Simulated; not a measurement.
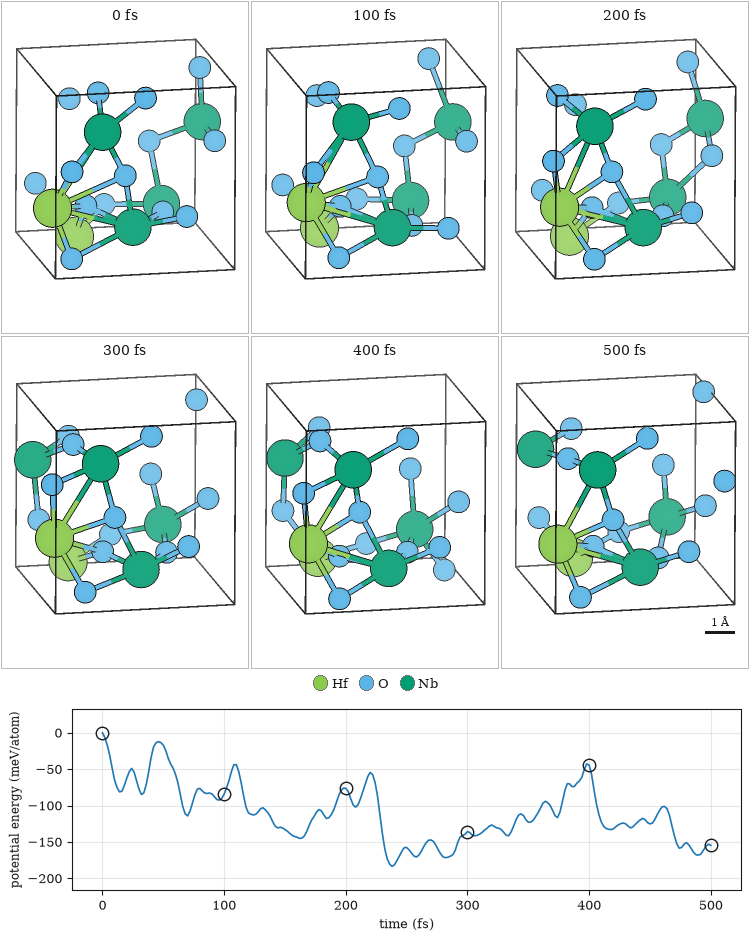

First-principles dynamics of an amorphous cell of composition HfNb₂O₇ (20 atoms in the cell), 500 fs long. It starts from the last geometry of an earlier run, with fresh velocities. Frames and the history of the run. The picture is a ball-and-stick view of the simulation cell, seen slightly off an axis. Atoms that leave the cell re-enter on the other side. Bonds to atoms that aren't drawn are left out.

All numbers below come from DFT PBE, scalar-relativistic, plane waves, PAW. Run with plane-wave cutoff 420 eV; k-point mesh 1 × 1 × 1; Fermi-Dirac smearing 0.131 eV; volume 1.05 times that of the reference cell; set temperature 1520 K; time step 2 fs.

**Describe the run.**

In the second half of the run the atoms are, in the root-mean-square, this far from where they began (common drift taken out): O 0.64 Å, Nb 0.50 Å, Hf 0.50 Å. Against the typical shortest distance between atoms in the first frame, about 1.9 Å these are large excursions, but over 500 fs one can't yet tell strong vibration from the start of diffusion. Over the second half the temperature averages 1574 K (spread ±254 K). The potential energy in the second half lies on average 128 meV per atom below the first frame. The mean pressure there is 1.4 GPa.

Limits of the set-up: the periodic images lie only 6.4 Å apart, so the values are limited by the cell's size.

Cost: the PBE dynamics run behind this (20 atoms in its input) took 4 min on 2 threads of Arm Neoverse V2, with a peak memory of 0.42 GiB. Command: `dft run input.yaml --threads 2 --pin off --max-ram 5120MiB --backend cpu --events-out ev --progress --plain --runs-dir out`. The host was shared with other jobs. The program was a development build.
